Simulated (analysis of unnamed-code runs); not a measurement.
# Charge states of H_i in BAs

An H interstitial, placed at a bond centre next to As (H_i) in BAs (F4̄3m), in a supercell of 54 atoms. The energies are PBEsol results of SIESTA. Formation energies are given with chemical potentials of the pure elements. The solid line is the lowest formation energy, dotted lines continue each charge state, and the slope is the charge.

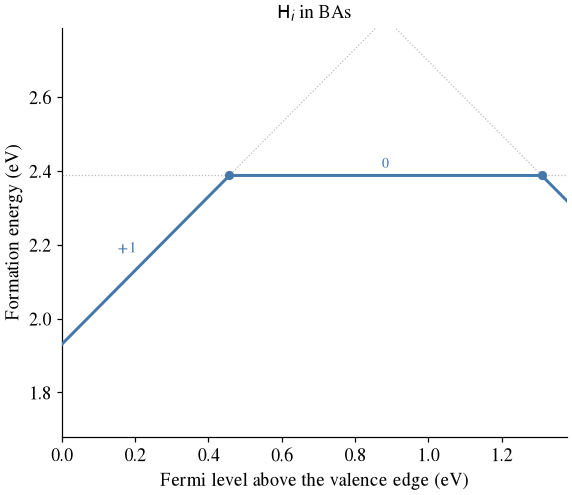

As the Fermi level rises through the gap, the lowest state goes +1 → 0 → −1. The transition levels are ε(+1/0) = 0.46 eV and ε(0/−1) = 1.31 eV above the valence edge. ε(0/−1) lies so close to a band edge that a cell of 54 atoms can't tell it from a shallow level.

```
charge state  formation energy at the valence edge (eV)  at the conduction edge (eV)
          +1                                       1.93                         3.31
           0                                       2.39                         2.39
          −1                                       3.70                         2.32
```

Charge states from +1 to −1 were run. Only this site was run; in some charge states another one may be lower. Charged states carry corrections for the periodic images and the potential's zero, of up to 0.24 eV. PBEsol gives a gap of 1.38 eV, probably less than the measured one, and it can misplace deep levels by several tenths of an eV. The chemical potential of H is that of the pure element; where a compound with the host's elements holds it more firmly, the true limit is lower, which raises all these energies alike and leaves the levels alone. The host's structure is taken as given; whether BAs has it at room conditions isn't tested.

Unless a measurement is named, the values are calculated.

Wall times in the study that this comes from, which may hold more runs than are used here (SIESTA, basis DZP), all on 1 thread of Arm Neoverse V1, shared host:

| run | level | formula | atoms | charge | runs | wall time |
| --- | --- | --- | --- | --- | --- | --- |
| SCF | PBEsol | BAs | 2 | 0 | 1 | 29 s |
| SCF | PBEsol | BAs | 54 | 0 | 2 | 4.2 to 4.9 min each |
| relaxation | PBEsol | B27As27H | 55 | -1 | 1 | 65 min |
| relaxation | PBEsol | B27As27H | 55 | +1 | 1 | 84 min |
| relaxation | PBEsol, spin-polarised | B27As27H | 55 | 0 | 1 | 1.8 h |
